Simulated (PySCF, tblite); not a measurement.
**C3H6N2O, a complex of two parts: infrared bands, NMR shifts and interaction energy**

Aim: the infrared bands, NMR shifts and interaction energy of `CC#N` with `NC=O`.

Computed with tblite 0.8.0 and PySCF 2.14.0; each step states its level. No surroundings beyond the atoms listed, unless a continuum is named. Atoms count from 0, parts from 1.

### Step 1. Starting point

12 atoms, charge 0, multiplicity 1; geometry: rigid parts in contact. Parts: 1 = atoms 0–5, `CC#N`, charge 0; 2 = atoms 6–11, `NC=O`, charge 0.

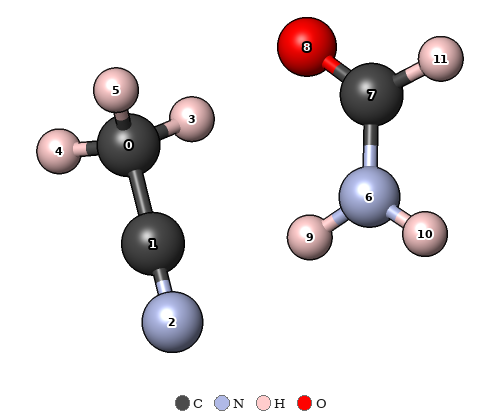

The starting geometry (carbon dark grey, nitrogen light blue, hydrogen pink, oxygen red), atoms numbered.

### Step 2. Docking the parts with GFN2-xTB

The job: settings as JSON, then the geometry in Å.

```
{"job": {"kind": "dock", "xc": "GFN2-xTB", "basis": "xTB"}, "charge": 0, "multiplicity": 1, "parts": [{"atoms": "0-5", "charge": 0, "multiplicity": 1}, {"atoms": "6-11", "charge": 0, "multiplicity": 1}]}
C     -0.487185    -0.011420    -0.000305
C      0.949066     0.022244     0.000670
N      2.091331     0.048969     0.001249
H     -0.835439    -0.667814    -0.796852
H     -0.843142    -0.385422     0.958900
H     -0.874632     0.993445    -0.163661
N      1.461926     0.625518    -3.002123
C      0.194061     0.856446    -3.392934
O     -0.775903     0.708091    -2.699713
H      1.628487     0.302897    -2.062144
H      2.247268     0.763552    -3.611545
H      0.139708     1.204088    -4.441618
```

Method: GFN2-xTB search for minima from random contacts, gas phase.

Command:

```
OMP_NUM_THREADS=1 python cluster_run.py task.json out
```

The driver reads the jobs from task.json and runs them one after another.

What it wrote:

```text
step      E/eV     max force
  0    -526.26207    0.824
  1    -526.25568    1.793
  2    -526.27031    0.389
  3    -526.27232    0.623
  4    -526.27665    0.188
  5    -526.28351    0.296
  6    -526.28780    0.346
  7    -526.29130    0.181
  8    -526.29472    0.193
  9    -526.29929    0.348
 10    -526.30508    0.472
 11    -526.31044    0.367
 12    -526.31386    0.141
 13    -526.31576    0.115
 14    -526.31743    0.132
 15    -526.31957    0.157
 16    -526.32211    0.146
 17    -526.32472    0.126
 18    -526.32717    0.158
 19    -526.32937    0.132
 20    -526.33097    0.094
 21    -526.33185    0.057
 22    -526.33226    0.054
 23    -526.33259    0.058
 24    -526.33308    0.069
 25    -526.33383    0.076
 26    -526.33482    0.116
 27    -526.33595    0.126
 28    -526.33730    0.122
 29    -526.33907    0.133
 30    -526.34135    0.146
 31    -526.34425    0.185
 32    -526.34794    0.215
 33    -526.35271    0.189
 34    -526.35787    0.199
 35    -526.36233    0.192
 36    -526.36690    0.221
 37    -526.37211    0.375
 38    -526.37853    0.254
 39    -526.38341    0.222
 40    -526.38415    0.359
 41    -526.38524    0.065
 42    -526.38569    0.077
 43    -526.38592    0.055
 44    -526.38601    0.028
 45    -526.38613    0.026
 46    -526.38629    0.059
 47    -526.38656    0.083
 48    -526.38685    0.078
 49    -526.38704    0.047
 50    -526.38711    0.025
 51    -526.38716    0.018
 52    -526.38722    0.028
 53    -526.38729    0.031
 54    -526.38737    0.032
 55    -526.38747    0.035
 56    -526.38761    0.038
 57    -526.38785    0.043
 58    -526.38823    0.075
 59    -526.38869    0.097
 60    -526.38916    0.090
 61    -526.38962    0.064
 62    -526.39008    0.060
 63    -526.39064    0.072
 64    -526.39128    0.101
 65    -526.39178    0.118
 66    -526.39281    0.131
 67    -526.39433    0.101
 68    -526.39600    0.123
 69    -526.39706    0.098
 70    -526.39802    0.109
 71    -526.39890    0.074
 72    -526.39927    0.061
 73    -526.39981    0.065
 74    -526.40020    0.064
 75    -526.40048    0.109
 76    -526.40092    0.055
 77    -526.40131    0.059
 78    -526.40191    0.079
 79    -526.40244    0.069
 80    -526.40303    0.078
 81    -526.40387    0.091
 82    -526.40497    0.111
 83    -526.40626    0.161
 84    -526.40246    0.393
 85    -526.40896    0.142
 86    -526.41058    0.106
 87    -526.41212    0.266
 88    -526.41444    0.065
 89    -526.41514    0.058
 90    -526.41574    0.074
 91    -526.41612    0.048
 92    -526.41657    0.037
 93    -526.41672    0.034
 94    -526.41686    0.033
 95    -526.41700    0.028
 96    -526.41712    0.025
 97    -526.41720    0.020
 98    -526.41727    0.024
 99    -526.41736    0.027
100    -526.41746    0.031
101    -526.41755    0.034
102    -526.41765    0.036
103    -526.41779    0.039
104    -526.41799    0.059
105    -526.41827    0.060
106    -526.41865    0.063
107    -526.41905    0.051
108    -526.41925    0.045
109    -526.41943    0.024
110    -526.41956    0.026
111    -526.41964    0.026
112    -526.41971    0.036
113    -526.41975    0.034
114    -526.41979    0.025
115    -526.41983    0.016
116    -526.41990    0.020
117    -526.41998    0.022
118    -526.42008    0.026
119    -526.42017    0.030
120    -526.42024    0.022
121    -526.42029    0.014

distinct minima (kcal/mol above the one taken): 0.00 2.28
by PBE0-D3(BJ)/def2-SVP single points: 0.00 3.64
binding energy -8.043 kcal/mol
```

The steps of the relaxation:

```
step  energy from step 0 (eV)  largest force (eV/Å)
   0                   0.0000                0.8244
   5                  -0.0214                0.2963
  10                  -0.0430                0.4714
  15                  -0.0575                0.1567
  20                  -0.0689                0.0940
  25                  -0.0718                0.0760
  30                  -0.0793                0.1462
  35                  -0.1003                0.1921
  40                  -0.1221                0.3599
  45                  -0.1241                0.0262
  50                  -0.1250                0.0256
  55                  -0.1254                0.0352
  60                  -0.1271                0.0897
  65                  -0.1297                0.1183
  70                  -0.1359                0.1091
  75                  -0.1384                0.1092
  80                  -0.1410                0.0778
  85                  -0.1469                0.1425
  90                  -0.1537                0.0734
  95                  -0.1549                0.0283
 100                  -0.1554                0.0314
 105                  -0.1562                0.0590
 110                  -0.1575                0.0257
 115                  -0.1578                0.0163
 120                  -0.1582                0.0214
 121                  -0.1582                0.0140
```

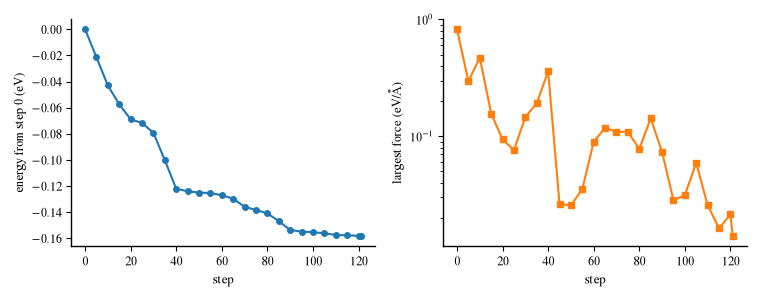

Energy and force, step by step.

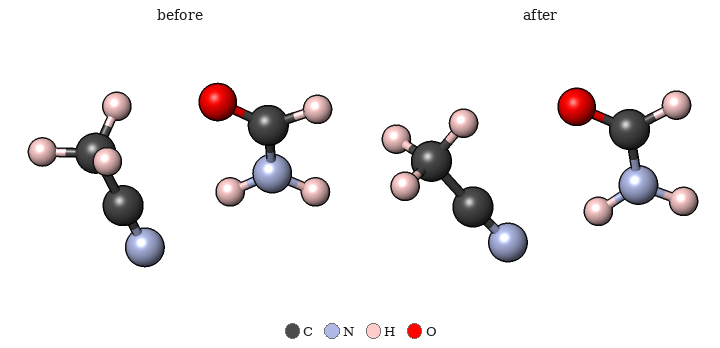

Before and after, at one scale.

Close pairs (by a distance rule), those that changed most:

```
  bond  before (Å)  after (Å)  change (Å)
 N6–C7       1.347      1.337      -0.010
 N6–H9       1.008      1.017      +0.009
 C0–C1       1.437      1.428      -0.009
 C7–O8       1.201      1.208      +0.007
 C1–N2       1.143      1.145      +0.003
 C0–H3       1.089      1.092      +0.003
C7–H11       1.106      1.107      +0.001
 C0–H4       1.089      1.089      -0.000
```

Contacts between the parts in the structure taken on (a selection, picked against the atoms' radii; other short pairs can be missing):

```
  atoms  distance (Å)  kind (by distance and angle)  angle (°)
H9···N2          1.96                 hydrogen bond        164
H3···O8          2.32            weak hydrogen bond        134
```

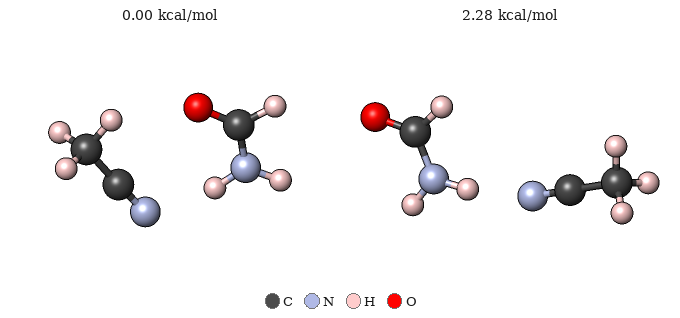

The minima found from 4 starts, with xTB energies counted from the lowest.

### Step 3. Harmonic vibrations: GFN2-xTB

The job: settings as JSON, then the geometry in Å.

```
{"job": {"kind": "ir", "xc": "GFN2-xTB", "basis": "xTB"}, "charge": 0, "multiplicity": 1, "parts": [{"atoms": "0-5", "charge": 0, "multiplicity": 1}, {"atoms": "6-11", "charge": 0, "multiplicity": 1}]}
C     -0.650182     0.006101     0.314279
C      0.736451     0.120265    -0.005949
N      1.837620     0.221616    -0.304175
H     -1.200992     0.097603    -0.624112
H     -0.851499    -0.962337     0.769701
H     -0.942699     0.803768     0.995453
N      1.653141     0.724886    -3.207468
C      0.367265     0.668698    -3.568107
O     -0.557326     0.443289    -2.824023
H      1.904112     0.567179    -2.234676
H      2.380677     0.916036    -3.871890
H      0.218978     0.853489    -4.649111
```

Level: GFN2-xTB harmonic vibrations, gas phase.

What it wrote:

```text
mode    cm-1     km/mol
  1      55.5     27.54
  2      69.3      2.94
  3     112.9      9.07
  4     121.7     15.28
  5     146.7      4.61
  6     164.0     44.05
  7     387.5      0.16
  8     388.7      2.42
  9     426.2    167.60
 10     561.5     12.44
 11     690.7    107.98
 12     963.4      0.12
 13     993.0     36.79
 14    1001.0     21.15
 15    1008.6      5.03
 16    1037.7     20.48
 17    1268.8     75.94
 18    1358.5     41.91
 19    1370.2      4.44
 20    1412.3      6.84
 21    1413.5     19.18
 22    1463.5     63.33
 23    1778.6    537.50
 24    2408.4    252.01
 25    2770.0    183.61
 26    3000.8     10.06
 27    3020.9      4.34
 28    3021.7      6.85
 29    3304.7    234.84
 30    3531.1     22.15
```

The strongest bands and the atoms that carry them:

```
cm⁻¹  km/mol             atoms
 426   167.6          H10 74 %
 691   108.0  H9 68 %, C7 14 %
1779   537.5  C7 63 %, O8 31 %
2408   252.0  C1 61 %, N2 38 %
2770   183.6          H11 94 %
3305   234.8           H9 92 %
```

Strongest bands of the parts alone (cm⁻¹, km/mol): part 1: 998 (18), 1368 (23), 2423 (197); part 2: 319 (241), 1795 (577), 2776 (148).

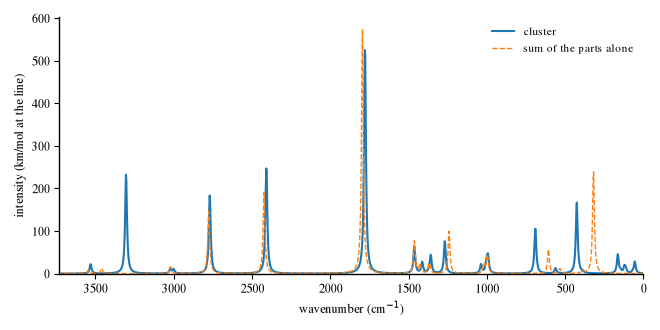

Infrared spectrum, unscaled, lines 14 cm⁻¹ wide, with the parts alone dashed.

On forming the cluster at 298.15 K and 1 atm (harmonic, kcal/mol): zero-point energy +1.00, all enthalpy terms beyond the electronic energy +1.22, −TΔS +8.95.

### Step 4. Nuclear shieldings: PBE0/pcSseg-1

The job, as its differences from that of step 3:

```diff
@@ -1,2 +1,2 @@
-{"job": {"kind": "ir", "xc": "GFN2-xTB", "basis": "xTB"}, "charge": 0, "multiplicity": 1, "parts": [{"atoms": "0-5", "charge": 0, "multiplicity": 1}, {"atoms": "6-11", "charge": 0, "multiplicity": 1}]}
+{"job": {"kind": "nmr", "xc": "PBE0", "basis": "pcSseg-1"}, "charge": 0, "multiplicity": 1, "parts": [{"atoms": "0-5", "charge": 0, "multiplicity": 1}, {"atoms": "6-11", "charge": 0, "multiplicity": 1}]}
 C     -0.650182     0.006101     0.314279
```

Level: GIAO PBE0/pcSseg-1 NMR shielding, non-relativistic, gas phase.

What it wrote:

```text
coarse grid: 10192 points
cycle   1  E = -302.0914152374  dE =  7.975e-01  |g| = 8.539e-01  |ddm| = 2.966e+00
cycle   2  E = -301.5976819474  dE =  4.937e-01  |g| = 1.784e+00  |ddm| = 2.129e+00
cycle   3  E = -302.2321199535  dE = -6.344e-01  |g| = 1.786e-01  |ddm| = 1.628e+00
cycle   4  E = -302.2373562373  dE = -5.236e-03  |g| = 9.129e-02  |ddm| = 1.604e-01
cycle   5  E = -302.2387054963  dE = -1.349e-03  |g| = 3.768e-02  |ddm| = 6.456e-02
cycle   6  E = -302.2389877091  dE = -2.822e-04  |g| = 1.185e-02  |ddm| = 2.760e-02
cycle   7  E = -302.2390156367  dE = -2.793e-05  |g| = 2.648e-03  |ddm| = 7.856e-03
cycle   8  E = -302.2390171377  dE = -1.501e-06  |g| = 4.504e-04  |ddm| = 2.172e-03
final grid: 99048 points
cycle   9  E = -302.2804678869  dE = -1.229e-05  |g| = 1.149e-02  |ddm| = 2.031e-02
cycle  10  E = -302.2804058180  dE =  6.207e-05  |g| = 2.154e-02  |ddm| = 1.951e-02
cycle  11  E = -302.2804925238  dE = -8.671e-05  |g| = 2.100e-03  |ddm| = 1.424e-02
cycle  12  E = -302.2804934694  dE = -9.456e-07  |g| = 3.332e-04  |ddm| = 1.589e-03
cycle  13  E = -302.2804934811  dE = -1.179e-08  |g| = 2.446e-04  |ddm| = 3.288e-04
cycle  14  E = -302.2804934935  dE = -1.231e-08  |g| = 3.977e-05  |ddm| = 1.526e-04
cycle  15  E = -302.2804934938  dE = -3.305e-10  |g| = 1.277e-05  |ddm| = 3.086e-05
converged SCF energy = -302.2804934938

GIAO shielding tensors (ppm)
atom      isotropic    diamagn.    paramagn.     s11        s22        s33       span
  0 C      184.768     251.601     -66.833    173.381    180.048    200.875     27.494
  1 C       56.351     265.449    -209.098    -61.185    -53.654    283.892    345.077
  2 N      -15.902     341.259    -357.161   -178.488   -177.550    308.333    486.821
  3 H       28.235      29.159      -0.924     22.255     27.395     35.056     12.801
  4 H       29.921      29.449       0.472     25.329     27.529     36.905     11.576
  5 H       29.922      29.245       0.677     25.342     27.566     36.857     11.515
  6 N      138.659     326.799    -188.140     26.207    169.058    220.714    194.506
  7 C       24.021     240.735    -216.714    -70.102     42.940     99.224    169.325
  8 O      -55.476     408.052    -463.528   -338.924   -166.375    338.870    677.794
  9 H       23.634      35.071     -11.438     15.783     20.446     34.673     18.890
 10 H       26.936      28.513      -1.578     24.045     24.812     31.950      7.905
 11 H       23.525      23.221       0.303     19.916     23.398     27.260      7.344

== part 1 alone, relaxed ==
coarse grid: 5096 points
cycle   1  E = -132.5190107569  dE =  2.822e-01  |g| = 4.011e-01  |ddm| = 2.137e+00
cycle   2  E = -132.3929106044  dE =  1.261e-01  |g| = 8.652e-01  |ddm| = 1.013e+00
cycle   3  E = -132.5591944530  dE = -1.663e-01  |g| = 7.312e-02  |ddm| = 6.487e-01
cycle   4  E = -132.5604209859  dE = -1.227e-03  |g| = 2.292e-02  |ddm| = 6.606e-02
cycle   5  E = -132.5605423948  dE = -1.214e-04  |g| = 3.748e-03  |ddm| = 1.823e-02
cycle   6  E = -132.5605456439  dE = -3.249e-06  |g| = 7.322e-04  |ddm| = 3.119e-03
final grid: 49528 points
cycle   7  E = -132.5768104326  dE = -1.129e-05  |g| = 4.619e-03  |ddm| = 1.365e-02
cycle   8  E = -132.5768108480  dE = -4.154e-07  |g| = 4.487e-03  |ddm| = 6.379e-03
cycle   9  E = -132.5768156731  dE = -4.825e-06  |g| = 4.182e-04  |ddm| = 2.898e-03
cycle  10  E = -132.5768157043  dE = -3.124e-08  |g| = 2.053e-04  |ddm| = 4.075e-04
cycle  11  E = -132.5768157126  dE = -8.308e-09  |g| = 4.536e-05  |ddm| = 1.359e-04
cycle  12  E = -132.5768157131  dE = -4.794e-10  |g| = 3.991e-06  |ddm| = 2.986e-05
converged SCF energy = -132.5768157131

GIAO shielding tensors (ppm)
atom      isotropic    diamagn.    paramagn.     s11        s22        s33       span
  0 C      186.272     249.546     -63.274    179.866    179.875    199.074     19.208
  1 C       66.774     260.821    -194.047    -45.940    -45.939    292.202    338.142
  2 N      -31.962     339.801    -371.763   -203.534   -203.523    311.172    514.705
  3 H       29.796      28.302       1.494     25.203     27.740     36.444     11.241
  4 H       29.796      28.302       1.494     25.203     27.740     36.445     11.242
  5 H       29.797      28.303       1.494     25.204     27.742     36.445     11.242

== part 2 alone, relaxed ==
coarse grid: 5096 points
cycle   1  E = -169.5392042446  dE =  5.024e-01  |g| = 7.934e-01  |ddm| = 2.051e+00
cycle   2  E = -169.0327792821  dE =  5.064e-01  |g| = 1.761e+00  |ddm| = 2.168e+00
cycle   3  E = -169.6604287021  dE = -6.276e-01  |g| = 1.558e-01  |ddm| = 1.709e+00
cycle   4  E = -169.6640387365  dE = -3.610e-03  |g| = 8.868e-02  |ddm| = 1.395e-01
cycle   5  E = -169.6655448143  dE = -1.506e-03  |g| = 1.211e-02  |ddm| = 4.917e-02
cycle   6  E = -169.6655749457  dE = -3.013e-05  |g| = 4.187e-03  |ddm| = 9.578e-03
cycle   7  E = -169.6655788042  dE = -3.859e-06  |g| = 8.248e-04  |ddm| = 3.838e-03
final grid: 49528 points
cycle   8  E = -169.6902700577  dE =  2.193e-06  |g| = 1.142e-02  |ddm| = 1.223e-02
cycle   9  E = -169.6901963370  dE =  7.372e-05  |g| = 2.287e-02  |ddm| = 1.966e-02
cycle  10  E = -169.6902939458  dE = -9.761e-05  |g| = 1.126e-03  |ddm| = 1.428e-02
cycle  11  E = -169.6902941973  dE = -2.515e-07  |g| = 1.412e-04  |ddm| = 8.656e-04
cycle  12  E = -169.6902942010  dE = -3.607e-09  |g| = 8.397e-05  |ddm| = 1.438e-04
cycle  13  E = -169.6902942024  dE = -1.413e-09  |g| = 1.640e-05  |ddm| = 4.868e-05
cycle  14  E = -169.6902942024  dE = -5.934e-11  |g| = 1.905e-06  |ddm| = 1.622e-05
converged SCF energy = -169.6902942024

GIAO shielding tensors (ppm)
atom      isotropic    diamagn.    paramagn.     s11        s22        s33       span
  0 N      150.160     323.123    -172.963     49.703    157.606    243.170    193.467
  1 C       27.163     245.555    -218.393    -72.642     55.108     99.021    171.663
  2 O      -95.843     398.455    -494.298   -392.065   -212.949    317.485    709.549
  3 H       27.133      31.626      -4.493     23.186     23.829     34.383     11.197
  4 H       27.070      31.772      -4.702     23.879     24.602     32.730      8.850
  5 H       23.601      27.865      -4.264     20.406     23.567     26.829      6.422
```

It took 46 s on 1 thread of Intel Xeon at 2.50GHz, shared host; peak memory 0.61 GiB.

The references, computed at this level on geometries of the same kind, shield at (ppm): $^{1}$H TMS 31.72, $^{13}$C TMS 186.9, $^{15}$N NH3 267.7, $^{17}$O H2O 336.1. Their shielding less the atom's gives the shift. The references are single molecules in the gas phase, so shifts against H2O, NH3, PH3, H3PO4 or CFCl3 are not on the usual liquid scales and can be off by tens of ppm.

```
atoms                          environment  σ (ppm)  δ (ppm)
   C7             carbon bonded to N, O, H     24.0    162.9
   C1                carbon bonded to C, N     56.4    130.6
   C0              carbon bonded to C, 3 H    184.8      2.2
  H11  hydrogen on a carbon bonded to N, O    23.52     8.19
   H9   hydrogen on a nitrogen bonded to C    23.63     8.08
  H10   hydrogen on a nitrogen bonded to C    26.94     4.78
   H3     hydrogen on a carbon bonded to C    28.24     3.48
   H4     hydrogen on a carbon bonded to C    29.92     1.80
   H5     hydrogen on a carbon bonded to C    29.92     1.80
   N2                 nitrogen bonded to C    -15.9    283.6
   N6            nitrogen bonded to C, 2 H    138.7    129.1
   O8                   oxygen bonded to C    -55.5    391.6
```

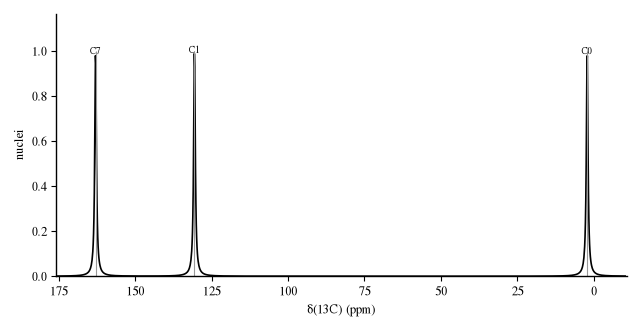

$^{13}$C lines at the computed shifts, without couplings. Lines are broadened to a width of 0.64 ppm (Lorentzian).

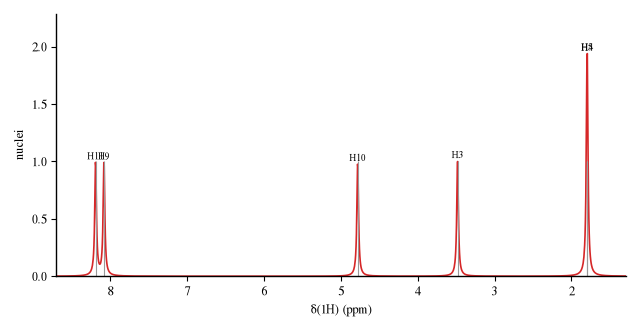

$^{1}$H lines at the computed shifts, without couplings. Lines are broadened to a width of 0.03 ppm (Lorentzian).

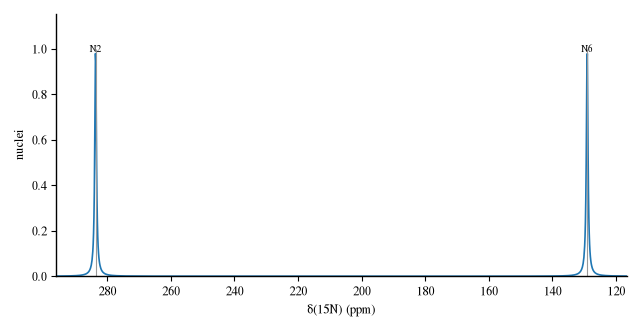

$^{15}$N lines at the computed shifts, without couplings. Lines are broadened to a width of 0.62 ppm (Lorentzian).

Charges from the same density, by scheme (e):

```
atoms  Mulliken    IAO  Hirshfeld  ESP fit
   C0     -0.23  -0.47      -0.08    -0.61
   C1      0.08   0.20       0.12     0.58
   N2     -0.36  -0.29      -0.21    -0.60
   N6     -0.39  -0.49      -0.17    -0.91
   C7      0.37   0.32       0.13     0.67
   O8     -0.47  -0.52      -0.28    -0.62
```

ESP fit charges:

```
atom  value (e)
  C0      -0.61
  C1       0.58
  N2      -0.60
  H3       0.26
  H4       0.19
  H5       0.19
  N6      -0.91
  C7       0.67
  O8      -0.62
  H9       0.45
 H10       0.39
 H11       0.00
```

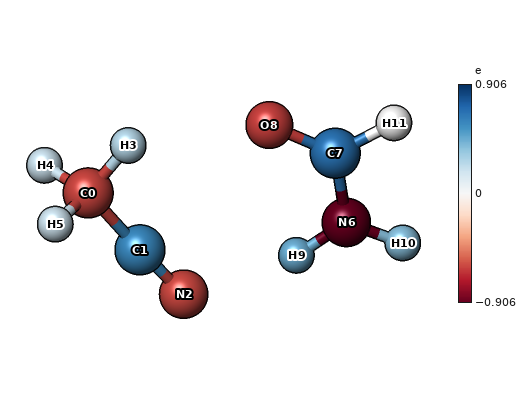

ESP fit charges, as colours on the atoms.

Mayer bond orders: C0–C1 1.05, C1–N2 2.92, N6–C7 1.26, C7–O8 1.86.

Against the parts alone, each relaxed by itself:

```
atom  σ alone (ppm)  σ in the cluster  shift on binding (ppm)
  O8         -95.84            -55.48                  -40.37
  N2         -31.96            -15.90                  -16.06
  N6         150.16            138.66                  +11.50
  C1          66.77             56.35                  +10.42
  C7          27.16             24.02                   +3.14
  H9          27.13             23.63                   +3.50
  H3          29.80             28.24                   +1.56
 H10          27.07             26.94                   +0.13
  H4          29.80             29.92                   -0.12
```

(Continued in part 2 of 3.)
